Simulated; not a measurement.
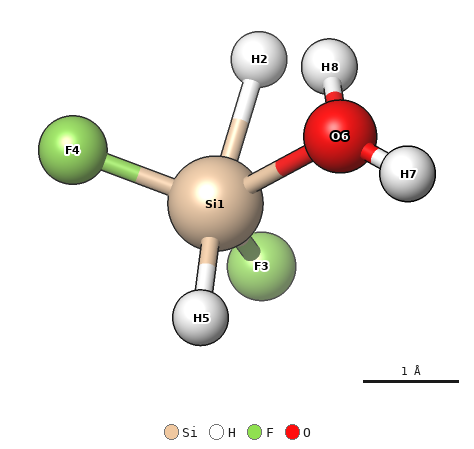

**Figure 1.** The starting structure (ball-and-stick view, seen at a tilt; atoms are numbered from 1 in the order of the input).

Molecular dynamics, with input and output: SiH4OF2 (part 1 of 5)

SiH4OF2, computed with RHF/def2-SVP.

It belongs to a series of runs on one base structure; here: dynamics from the highest image of the converged band. Figures and captions count atoms from 1; the log counts them from 0 in places.

### Input
```yaml
crystal:
  periodic: [false, false, false]
  atoms:
    - { symbol: Si, position_ang: [-0.305377, 0.107885, -0.144814] }
    - { symbol: H, position_ang: [-0.148051, 0.710568, 1.442959] }
    - { symbol: F, position_ang: [1.099923, -0.641654, 0.057142] }
    - { symbol: F, position_ang: [-0.252448, 1.632086, -0.642824] }
    - { symbol: H, position_ang: [-0.7809, -0.540091, -1.375028] }
    - { symbol: O, position_ang: [-1.663136, -0.510955, 0.874228] }
    - { symbol: H, position_ang: [-2.154658, -1.325661, 0.862855] }
    - { symbol: H, position_ang: [-0.997953, 0.060322, 1.603182] }
basis:
  gaussian: { orbitals: def2-SVP }
hamiltonian:
  xc: hf
md:
  timestep: 0.5
  n_steps: 200
  ensemble: nve
  temperature: 100.0
  initial_velocities: maxwell_boltzmann
  seed: 4224
```

Hardware: 1 thread of AMD EPYC (Zen 3), 32 GiB of memory available, shared host.

Launched with:
```bash
dft run input.yaml --threads 1 --pin off --max-ram 2048MiB --backend cpu --events-out ev --progress --plain --runs-dir out
```

### What the program printed
```
Engine: dft, x86_64-unknown-linux-gnu
Functional definition: HF
  exchange = exact_x
  correlation = 0
801 factors; integrals over basis functions are off by at most 3.8e-4 eV
mean field evaluation 1: about -15363.7645 eV, gradient 4.0e1 eV
mean field evaluation 2: about -15363.7850 eV, gradient 4.0e1 eV
mean field evaluation 4: about -15366.7472 eV, gradient 2.3e0 eV
mean field evaluation 8: about -15366.7712 eV, gradient 7.4e-5 eV
mean field -15366.77115166 eV, -564.7184238518 hartree, gradient 1.4e-5 eV, S^2 0.000000; 0 other end points of the search recorded, 0 dependent functions left out
the calculation of the forces begins
reference -15366.77115166 eV, -564.7184238518 hartree; 22, 22 occupied and 58, 58 virtual orbitals, 801 factors
md step     0: t =     0.00 fs  T =   100.0 K  F+E_penalty+E_count = -15366.77115166 eV  E_kin = 0.077556 eV  conserved = -15366.69359566 eV  (32 SCF iters)
these checks for a lower state are left out or cut short: starts, cluster_reference, orbital_swaps, neighbouring_geometries, increment
801 factors; integrals over basis functions are off by at most 3.8e-4 eV
mean field evaluation 16: about -15366.7697 eV, gradient 2.6e-3 eV
mean field -15366.76971120 eV, -564.7183709160 hartree, gradient 2.6e-5 eV, S^2 0.000000; 0 other end points of the search recorded, 0 dependent functions left out
the calculation of the forces begins
reference -15366.76971120 eV, -564.7183709160 hartree; 22, 22 occupied and 58, 58 virtual orbitals, 801 factors
md step     1: t =     0.50 fs  T =    98.2 K  F+E_penalty+E_count = -15366.76971120 eV  E_kin = 0.076132 eV  conserved = -15366.69357884 eV  (33 SCF iters)
[... from here on the SCF iterations and repeated set-up lines of each step are left out, up to the last step ...]
md step     2: t =     1.00 fs  T =    93.0 K  F+E_penalty+E_count = -15366.76564826 eV  E_kin = 0.072110 eV  conserved = -15366.69353795 eV  (33 SCF iters)
md step     3: t =     1.50 fs  T =    85.3 K  F+E_penalty+E_count = -15366.75959994 eV  E_kin = 0.066120 eV  conserved = -15366.69347988 eV  (34 SCF iters)
md step     4: t =     2.00 fs  T =    76.2 K  F+E_penalty+E_count = -15366.75248090 eV  E_kin = 0.059069 eV  conserved = -15366.69341207 eV  (34 SCF iters)
md step     5: t =     2.50 fs  T =    67.1 K  F+E_penalty+E_count = -15366.74536361 eV  E_kin = 0.052022 eV  conserved = -15366.69334178 eV  (34 SCF iters)
md step     6: t =     3.00 fs  T =    59.4 K  F+E_penalty+E_count = -15366.73936739 eV  E_kin = 0.046094 eV  conserved = -15366.69327376 eV  (33 SCF iters)
md step     7: t =     3.50 fs  T =    54.6 K  F+E_penalty+E_count = -15366.73557869 eV  E_kin = 0.042368 eV  conserved = -15366.69321052 eV  (33 SCF iters)
md step     8: t =     4.00 fs  T =    54.0 K  F+E_penalty+E_count = -15366.73500974 eV  E_kin = 0.041858 eV  conserved = -15366.69315175 eV  (33 SCF iters)
md step     9: t =     4.50 fs  T =    58.7 K  F+E_penalty+E_count = -15366.73860263 eV  E_kin = 0.045508 eV  conserved = -15366.69309426 eV  (33 SCF iters)
md step    10: t =     5.00 fs  T =    69.9 K  F+E_penalty+E_count = -15366.74728134 eV  E_kin = 0.054249 eV  conserved = -15366.69303204 eV  (33 SCF iters)
md step    11: t =     5.50 fs  T =    89.1 K  F+E_penalty+E_count = -15366.76205169 eV  E_kin = 0.069095 eV  conserved = -15366.69295712 eV  (33 SCF iters)
md step    12: t =     6.00 fs  T =   117.7 K  F+E_penalty+E_count = -15366.78413722 eV  E_kin = 0.091275 eV  conserved = -15366.69286264 eV  (34 SCF iters)
md step    13: t =     6.50 fs  T =   157.8 K  F+E_penalty+E_count = -15366.81510724 eV  E_kin = 0.122357 eV  conserved = -15366.69275071 eV  (34 SCF iters)
md step    14: t =     7.00 fs  T =   211.8 K  F+E_penalty+E_count = -15366.85688364 eV  E_kin = 0.164234 eV  conserved = -15366.69264928 eV  (34 SCF iters)
md step    15: t =     7.50 fs  T =   282.0 K  F+E_penalty+E_count = -15366.91138645 eV  E_kin = 0.218745 eV  conserved = -15366.69264136 eV  (32 SCF iters)
md step    16: t =     8.00 fs  T =   369.4 K  F+E_penalty+E_count = -15366.97941665 eV  E_kin = 0.286517 eV  conserved = -15366.69289963 eV  (33 SCF iters)
md step    17: t =     8.50 fs  T =   470.2 K  F+E_penalty+E_count = -15367.05835673 eV  E_kin = 0.364679 eV  conserved = -15366.69367772 eV  (32 SCF iters)
md step    18: t =     9.00 fs  T =   572.4 K  F+E_penalty+E_count = -15367.13902839 eV  E_kin = 0.443906 eV  conserved = -15366.69512244 eV  (32 SCF iters)
md step    19: t =     9.50 fs  T =   655.1 K  F+E_penalty+E_count = -15367.20478764 eV  E_kin = 0.508066 eV  conserved = -15366.69672129 eV  (33 SCF iters)
md step    20: t =    10.00 fs  T =   701.4 K  F+E_penalty+E_count = -15367.24068255 eV  E_kin = 0.543973 eV  conserved = -15366.69670967 eV  (32 SCF iters)
md step    21: t =    10.50 fs  T =   728.7 K  F+E_penalty+E_count = -15367.25852094 eV  E_kin = 0.565114 eV  conserved = -15366.69340718 eV  (32 SCF iters)
md step    22: t =    11.00 fs  T =   805.6 K  F+E_penalty+E_count = -15367.31435023 eV  E_kin = 0.624768 eV  conserved = -15366.68958205 eV  (33 SCF iters)
md step    23: t =    11.50 fs  T =   995.8 K  F+E_penalty+E_count = -15367.46339976 eV  E_kin = 0.772286 eV  conserved = -15366.69111401 eV  (33 SCF iters)
md step    24: t =    12.00 fs  T =  1271.2 K  F+E_penalty+E_count = -15367.68255179 eV  E_kin = 0.985924 eV  conserved = -15366.69662757 eV  (33 SCF iters)
md step    25: t =    12.50 fs  T =  1533.9 K  F+E_penalty+E_count = -15367.88943504 eV  E_kin = 1.189655 eV  conserved = -15366.69977992 eV  (32 SCF iters)
md step    26: t =    13.00 fs  T =  1716.3 K  F+E_penalty+E_count = -15368.03009358 eV  E_kin = 1.331056 eV  conserved = -15366.69903723 eV  (32 SCF iters)
md step    27: t =    13.50 fs  T =  1820.1 K  F+E_penalty+E_count = -15368.10810410 eV  E_kin = 1.411558 eV  conserved = -15366.69654589 eV  (32 SCF iters)
md step    28: t =    14.00 fs  T =  1886.8 K  F+E_penalty+E_count = -15368.15744706 eV  E_kin = 1.463302 eV  conserved = -15366.69414512 eV  (32 SCF iters)
md step    29: t =    14.50 fs  T =  1961.7 K  F+E_penalty+E_count = -15368.21398472 eV  E_kin = 1.521406 eV  conserved = -15366.69257851 eV  (32 SCF iters)
md step    30: t =    15.00 fs  T =  2075.9 K  F+E_penalty+E_count = -15368.30200312 eV  E_kin = 1.609947 eV  conserved = -15366.69205581 eV  (32 SCF iters)
md step    31: t =    15.50 fs  T =  2239.5 K  F+E_penalty+E_count = -15368.42960254 eV  E_kin = 1.736905 eV  conserved = -15366.69269782 eV  (32 SCF iters)
md step    32: t =    16.00 fs  T =  2439.3 K  F+E_penalty+E_count = -15368.58645431 eV  E_kin = 1.891822 eV  conserved = -15366.69463197 eV  (32 SCF iters)
md step    33: t =    16.50 fs  T =  2636.7 K  F+E_penalty+E_count = -15368.74259716 eV  E_kin = 2.044913 eV  conserved = -15366.69768366 eV  (32 SCF iters)
md step    34: t =    17.00 fs  T =  2775.9 K  F+E_penalty+E_count = -15368.85339089 eV  E_kin = 2.152876 eV  conserved = -15366.70051453 eV  (32 SCF iters)
md step    35: t =    17.50 fs  T =  2814.8 K  F+E_penalty+E_count = -15368.88294974 eV  E_kin = 2.183018 eV  conserved = -15366.69993150 eV  (32 SCF iters)
md step    36: t =    18.00 fs  T =  2781.0 K  F+E_penalty+E_count = -15368.85073479 eV  E_kin = 2.156800 eV  conserved = -15366.69393524 eV  (32 SCF iters)
md step    37: t =    18.50 fs  T =  2786.1 K  F+E_penalty+E_count = -15368.84965699 eV  E_kin = 2.160787 eV  conserved = -15366.68887011 eV  (32 SCF iters)
md step    38: t =    19.00 fs  T =  2911.7 K  F+E_penalty+E_count = -15368.95087061 eV  E_kin = 2.258226 eV  conserved = -15366.69264510 eV  (33 SCF iters)
md step    39: t =    19.50 fs  T =  3097.4 K  F+E_penalty+E_count = -15369.10148392 eV  E_kin = 2.402187 eV  conserved = -15366.69929662 eV  (32 SCF iters)
md step    40: t =    20.00 fs  T =  3223.5 K  F+E_penalty+E_count = -15369.20096096 eV  E_kin = 2.500000 eV  conserved = -15366.70096105 eV  (33 SCF iters)
md step    41: t =    20.50 fs  T =  3243.4 K  F+E_penalty+E_count = -15369.21397664 eV  E_kin = 2.515425 eV  conserved = -15366.69855146 eV  (32 SCF iters)
md step    42: t =    21.00 fs  T =  3189.7 K  F+E_penalty+E_count = -15369.16920000 eV  E_kin = 2.473793 eV  conserved = -15366.69540658 eV  (32 SCF iters)
md step    43: t =    21.50 fs  T =  3119.3 K  F+E_penalty+E_count = -15369.11238296 eV  E_kin = 2.419238 eV  conserved = -15366.69314489 eV  (32 SCF iters)
md step    44: t =    22.00 fs  T =  3077.4 K  F+E_penalty+E_count = -15369.07880330 eV  E_kin = 2.386741 eV  conserved = -15366.69206220 eV  (32 SCF iters)
md step    45: t =    22.50 fs  T =  3086.6 K  F+E_penalty+E_count = -15369.08597895 eV  E_kin = 2.393880 eV  conserved = -15366.69209911 eV  (33 SCF iters)
md step    46: t =    23.00 fs  T =  3146.2 K  F+E_penalty+E_count = -15369.13336860 eV  E_kin = 2.440104 eV  conserved = -15366.69326453 eV  (32 SCF iters)
md step    47: t =    23.50 fs  T =  3232.2 K  F+E_penalty+E_count = -15369.20235442 eV  E_kin = 2.506767 eV  conserved = -15366.69558697 eV  (32 SCF iters)
md step    48: t =    24.00 fs  T =  3299.1 K  F+E_penalty+E_count = -15369.25726477 eV  E_kin = 2.558678 eV  conserved = -15366.69858629 eV  (32 SCF iters)
md step    49: t =    24.50 fs  T =  3294.8 K  F+E_penalty+E_count = -15369.25560294 eV  E_kin = 2.555308 eV  conserved = -15366.70029518 eV  (32 SCF iters)
md step    50: t =    25.00 fs  T =  3201.1 K  F+E_penalty+E_count = -15369.18006467 eV  E_kin = 2.482613 eV  conserved = -15366.69745138 eV  (32 SCF iters)
md step    51: t =    25.50 fs  T =  3083.4 K  F+E_penalty+E_count = -15369.08206090 eV  E_kin = 2.391386 eV  conserved = -15366.69067521 eV  (32 SCF iters)
md step    52: t =    26.00 fs  T =  3059.4 K  F+E_penalty+E_count = -15369.06139410 eV  E_kin = 2.372729 eV  conserved = -15366.68866461 eV  (32 SCF iters)
md step    53: t =    26.50 fs  T =  3160.9 K  F+E_penalty+E_count = -15369.14604549 eV  E_kin = 2.451475 eV  conserved = -15366.69457057 eV  (33 SCF iters)
md step    54: t =    27.00 fs  T =  3291.1 K  F+E_penalty+E_count = -15369.25204814 eV  E_kin = 2.552414 eV  conserved = -15366.69963387 eV  (31 SCF iters)
md step    55: t =    27.50 fs  T =  3351.3 K  F+E_penalty+E_count = -15369.29855317 eV  E_kin = 2.599108 eV  conserved = -15366.69944565 eV  (32 SCF iters)
md step    56: t =    28.00 fs  T =  3329.1 K  F+E_penalty+E_count = -15369.27850297 eV  E_kin = 2.581928 eV  conserved = -15366.69657451 eV  (32 SCF iters)
md step    57: t =    28.50 fs  T =  3270.3 K  F+E_penalty+E_count = -15369.23007619 eV  E_kin = 2.536300 eV  conserved = -15366.69377619 eV  (32 SCF iters)
md step    58: t =    29.00 fs  T =  3227.5 K  F+E_penalty+E_count = -15369.19517564 eV  E_kin = 2.503124 eV  conserved = -15366.69205121 eV  (33 SCF iters)
md step    59: t =    29.50 fs  T =  3235.8 K  F+E_penalty+E_count = -15369.20106910 eV  E_kin = 2.509573 eV  conserved = -15366.69149578 eV  (32 SCF iters)
md step    60: t =    30.00 fs  T =  3307.0 K  F+E_penalty+E_count = -15369.25681393 eV  E_kin = 2.564757 eV  conserved = -15366.69205730 eV  (33 SCF iters)
md step    61: t =    30.50 fs  T =  3429.3 K  F+E_penalty+E_count = -15369.35336877 eV  E_kin = 2.659593 eV  conserved = -15366.69377536 eV  (33 SCF iters)
md step    62: t =    31.00 fs  T =  3567.7 K  F+E_penalty+E_count = -15369.46351889 eV  E_kin = 2.766927 eV  conserved = -15366.69659197 eV  (31 SCF iters)
md step    63: t =    31.50 fs  T =  3668.3 K  F+E_penalty+E_count = -15369.54467645 eV  E_kin = 2.845019 eV  conserved = -15366.69965786 eV  (32 SCF iters)
md step    64: t =    32.00 fs  T =  3680.5 K  F+E_penalty+E_count = -15369.55488180 eV  E_kin = 2.854459 eV  conserved = -15366.70042319 eV  (32 SCF iters)
md step    65: t =    32.50 fs  T =  3605.1 K  F+E_penalty+E_count = -15369.49196912 eV  E_kin = 2.795936 eV  conserved = -15366.69603354 eV  (32 SCF iters)
md step    66: t =    33.00 fs  T =  3530.0 K  F+E_penalty+E_count = -15369.42756753 eV  E_kin = 2.737749 eV  conserved = -15366.68981891 eV  (32 SCF iters)
md step    67: t =    33.50 fs  T =  3558.2 K  F+E_penalty+E_count = -15369.45042097 eV  E_kin = 2.759623 eV  conserved = -15366.69079781 eV  (32 SCF iters)
md step    68: t =    34.00 fs  T =  3673.8 K  F+E_penalty+E_count = -15369.54670201 eV  E_kin = 2.849216 eV  conserved = -15366.69748612 eV  (32 SCF iters)
md step    69: t =    34.50 fs  T =  3762.5 K  F+E_penalty+E_count = -15369.61891981 eV  E_kin = 2.918031 eV  conserved = -15366.70088873 eV  (32 SCF iters)
md step    70: t =    35.00 fs  T =  3750.5 K  F+E_penalty+E_count = -15369.60816519 eV  E_kin = 2.908730 eV  conserved = -15366.69943518 eV  (31 SCF iters)
md step    71: t =    35.50 fs  T =  3650.5 K  F+E_penalty+E_count = -15369.52744947 eV  E_kin = 2.831152 eV  conserved = -15366.69629729 eV  (32 SCF iters)
md step    72: t =    36.00 fs  T =  3516.4 K  F+E_penalty+E_count = -15369.42084048 eV  E_kin = 2.727183 eV  conserved = -15366.69365731 eV  (32 SCF iters)
md step    73: t =    36.50 fs  T =  3399.5 K  F+E_penalty+E_count = -15369.32866895 eV  E_kin = 2.636529 eV  conserved = -15366.69213990 eV  (32 SCF iters)
md step    74: t =    37.00 fs  T =  3331.0 K  F+E_penalty+E_count = -15369.27511421 eV  E_kin = 2.583362 eV  conserved = -15366.69175232 eV  (33 SCF iters)
md step    75: t =    37.50 fs  T =  3318.8 K  F+E_penalty+E_count = -15369.26642786 eV  E_kin = 2.573947 eV  conserved = -15366.69248049 eV  (33 SCF iters)
md step    76: t =    38.00 fs  T =  3347.8 K  F+E_penalty+E_count = -15369.29083353 eV  E_kin = 2.596445 eV  conserved = -15366.69438813 eV  (31 SCF iters)
md step    77: t =    38.50 fs  T =  3379.7 K  F+E_penalty+E_count = -15369.31846631 eV  E_kin = 2.621182 eV  conserved = -15366.69728409 eV  (32 SCF iters)
md step    78: t =    39.00 fs  T =  3361.2 K  F+E_penalty+E_count = -15369.30665182 eV  E_kin = 2.606779 eV  conserved = -15366.69987308 eV  (31 SCF iters)
md step    79: t =    39.50 fs  T =  3253.7 K  F+E_penalty+E_count = -15369.22254261 eV  E_kin = 2.523408 eV  conserved = -15366.69913426 eV  (32 SCF iters)
md step    80: t =    40.00 fs  T =  3086.4 K  F+E_penalty+E_count = -15369.08694954 eV  E_kin = 2.393650 eV  conserved = -15366.69329916 eV  (32 SCF iters)
md step    81: t =    40.50 fs  T =  2967.2 K  F+E_penalty+E_count = -15368.98971046 eV  E_kin = 2.301244 eV  conserved = -15366.68846619 eV  (32 SCF iters)
md step    82: t =    41.00 fs  T =  2974.1 K  F+E_penalty+E_count = -15368.99866749 eV  E_kin = 2.306571 eV  conserved = -15366.69209608 eV  (33 SCF iters)
md step    83: t =    41.50 fs  T =  3049.4 K  F+E_penalty+E_count = -15369.06350231 eV  E_kin = 2.364999 eV  conserved = -15366.69850348 eV  (32 SCF iters)
md step    84: t =    42.00 fs  T =  3078.7 K  F+E_penalty+E_count = -15369.08795830 eV  E_kin = 2.387738 eV  conserved = -15366.70021980 eV  (32 SCF iters)
md step    85: t =    42.50 fs  T =  3016.4 K  F+E_penalty+E_count = -15369.03732749 eV  E_kin = 2.339417 eV  conserved = -15366.69791055 eV  (32 SCF iters)
md step    86: t =    43.00 fs  T =  2893.9 K  F+E_penalty+E_count = -15368.93920691 eV  E_kin = 2.244394 eV  conserved = -15366.69481280 eV  (32 SCF iters)
md step    87: t =    43.50 fs  T =  2767.1 K  F+E_penalty+E_count = -15368.83862464 eV  E_kin = 2.146074 eV  conserved = -15366.69255112 eV  (32 SCF iters)
md step    88: t =    44.00 fs  T =  2681.0 K  F+E_penalty+E_count = -15368.77074066 eV  E_kin = 2.079279 eV  conserved = -15366.69146125 eV  (22 SCF iters)
md step    89: t =    44.50 fs  T =  2658.2 K  F+E_penalty+E_count = -15368.75309437 eV  E_kin = 2.061591 eV  conserved = -15366.69150348 eV  (33 SCF iters)
md step    90: t =    45.00 fs  T =  2697.8 K  F+E_penalty+E_count = -15368.78501718 eV  E_kin = 2.092332 eV  conserved = -15366.69268482 eV  (33 SCF iters)
md step    91: t =    45.50 fs  T =  2775.5 K  F+E_penalty+E_count = -15368.84758417 eV  E_kin = 2.152549 eV  conserved = -15366.69503563 eV  (32 SCF iters)
md step    92: t =    46.00 fs  T =  2844.9 K  F+E_penalty+E_count = -15368.90448811 eV  E_kin = 2.206360 eV  conserved = -15366.69812793 eV  (32 SCF iters)
md step    93: t =    46.50 fs  T =  2851.1 K  F+E_penalty+E_count = -15368.91132606 eV  E_kin = 2.211196 eV  conserved = -15366.70013047 eV  (32 SCF iters)
md step    94: t =    47.00 fs  T =  2769.5 K  F+E_penalty+E_count = -15368.84571828 eV  E_kin = 2.147908 eV  conserved = -15366.69781052 eV  (32 SCF iters)
md step    95: t =    47.50 fs  T =  2656.1 K  F+E_penalty+E_count = -15368.75121527 eV  E_kin = 2.059961 eV  conserved = -15366.69125423 eV  (32 SCF iters)
md step    96: t =    48.00 fs  T =  2625.3 K  F+E_penalty+E_count = -15368.72481718 eV  E_kin = 2.036108 eV  conserved = -15366.68870880 eV  (33 SCF iters)
md step    97: t =    48.50 fs  T =  2717.4 K  F+E_penalty+E_count = -15368.80177620 eV  E_kin = 2.107506 eV  conserved = -15366.69427064 eV  (33 SCF iters)
md step    98: t =    49.00 fs  T =  2841.5 K  F+E_penalty+E_count = -15368.90338007 eV  E_kin = 2.203721 eV  conserved = -15366.69965934 eV  (32 SCF iters)
md step    99: t =    49.50 fs  T =  2894.9 K  F+E_penalty+E_count = -15368.94499920 eV  E_kin = 2.245180 eV  conserved = -15366.69981935 eV  (32 SCF iters)
md step   100: t =    50.00 fs  T =  2859.2 K  F+E_penalty+E_count = -15368.91451368 eV  E_kin = 2.217494 eV  conserved = -15366.69701958 eV  (32 SCF iters)
md step   101: t =    50.50 fs  T =  2778.1 K  F+E_penalty+E_count = -15368.84866901 eV  E_kin = 2.154590 eV  conserved = -15366.69407886 eV  (32 SCF iters)
md step   102: t =    51.00 fs  T =  2706.0 K  F+E_penalty+E_count = -15368.79082926 eV  E_kin = 2.098633 eV  conserved = -15366.69219595 eV  (34 SCF iters)
md step   103: t =    51.50 fs  T =  2680.8 K  F+E_penalty+E_count = -15368.77063769 eV  E_kin = 2.079158 eV  conserved = -15366.69147962 eV  (34 SCF iters)
md step   104: t =    52.00 fs  T =  2717.8 K  F+E_penalty+E_count = -15368.79973499 eV  E_kin = 2.107849 eV  conserved = -15366.69188555 eV  (33 SCF iters)
md step   105: t =    52.50 fs  T =  2808.5 K  F+E_penalty+E_count = -15368.87162953 eV  E_kin = 2.178181 eV  conserved = -15366.69344818 eV  (33 SCF iters)
md step   106: t =    53.00 fs  T =  2921.1 K  F+E_penalty+E_count = -15368.96159347 eV  E_kin = 2.265462 eV  conserved = -15366.69613185 eV  (32 SCF iters)
md step   107: t =    53.50 fs  T =  3004.0 K  F+E_penalty+E_count = -15369.02898638 eV  E_kin = 2.329798 eV  conserved = -15366.69918868 eV  (32 SCF iters)
md step   108: t =    54.00 fs  T =  3006.1 K  F+E_penalty+E_count = -15369.03165174 eV  E_kin = 2.331425 eV  conserved = -15366.70022675 eV  (32 SCF iters)
md step   109: t =    54.50 fs  T =  2923.0 K  F+E_penalty+E_count = -15368.96319096 eV  E_kin = 2.266958 eV  conserved = -15366.69623282 eV  (32 SCF iters)
md step   110: t =    55.00 fs  T =  2837.3 K  F+E_penalty+E_count = -15368.89027059 eV  E_kin = 2.200526 eV  conserved = -15366.68974492 eV  (32 SCF iters)
md step   111: t =    55.50 fs  T =  2858.0 K  F+E_penalty+E_count = -15368.90638255 eV  E_kin = 2.216588 eV  conserved = -15366.68979430 eV  (32 SCF iters)
md step   112: t =    56.00 fs  T =  2984.0 K  F+E_penalty+E_count = -15369.01053755 eV  E_kin = 2.314253 eV  conserved = -15366.69628447 eV  (31 SCF iters)
md step   113: t =    56.50 fs  T =  3106.3 K  F+E_penalty+E_count = -15369.10921814 eV  E_kin = 2.409099 eV  conserved = -15366.70011898 eV  (32 SCF iters)
```

The run behind this (8 atoms in its input) took 2.5 min of wall time on one thread of AMD EPYC 7R43 (Zen 3). The machine was shared, so the time is rough. The program was a development build.
